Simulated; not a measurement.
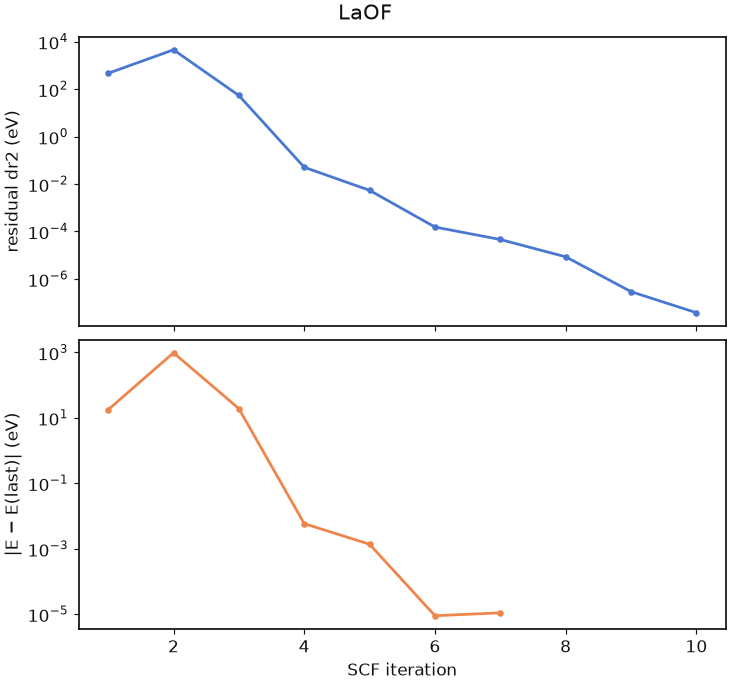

The plot shows the SCF iterations of a calculation: density residual dr2, distance of the Harris–Foulkes energy from its last value. Energy differences below 3 × 10⁻⁶ eV aren't drawn.

LaOF (6 atoms in the cell), run with an electronic-structure code.

```
crystal:
  lattice:
    - [4.0402892615, 0.0, 0.0]
    - [0.0, 4.0402892615, 0.0]
    - [0.0, 0.0, 6.0184610688]
  atoms:
    - { symbol: La, position: [0.5, 0.0, 0.2051379086] }
    - { symbol: La, position: [0.0, 0.5, 0.7948620914] }
    - { symbol: O, position: [0.0, 0.0, 0.0] }
    - { symbol: O, position: [0.5, 0.5, 0.0] }
    - { symbol: F, position: [0.5, 0.0, 0.6079495055] }
    - { symbol: F, position: [0.0, 0.5, 0.3920504945] }
basis:
  ecutwfc: 420
  ecutrho_ratio: 4
kpoints:
  mp_grid: { grid: [6, 6, 4] }
hamiltonian:
  xc: pbe
scf:
  occupations: { method: gaussian, width: 0.05 }
  algorithm: direct_min
output:
  forces: true
  stress: true
magnetization:
  noncollinear: true
  spin_orbit: true
```

Run as:
```bash
dft run input.yaml --threads 4 --pin off --max-ram 8192MiB --backend cpu --events-out ev --progress --plain --runs-dir out
```

Q: Was self-consistency reached?

A: It did not finish: the time limit cut it off after 10 iterations. The residual first shoots up to about 5 × 10³ at step 2. It is still falling at the last step (down to 4 × 10⁻⁸).

Cost: the run behind this (6 atoms in its input) was stopped at its time limit after 99 s of wall time on 4 threads of Arm Neoverse V1, with a peak memory of 1.3 GiB. The host was shared with other jobs. The program was a development build.
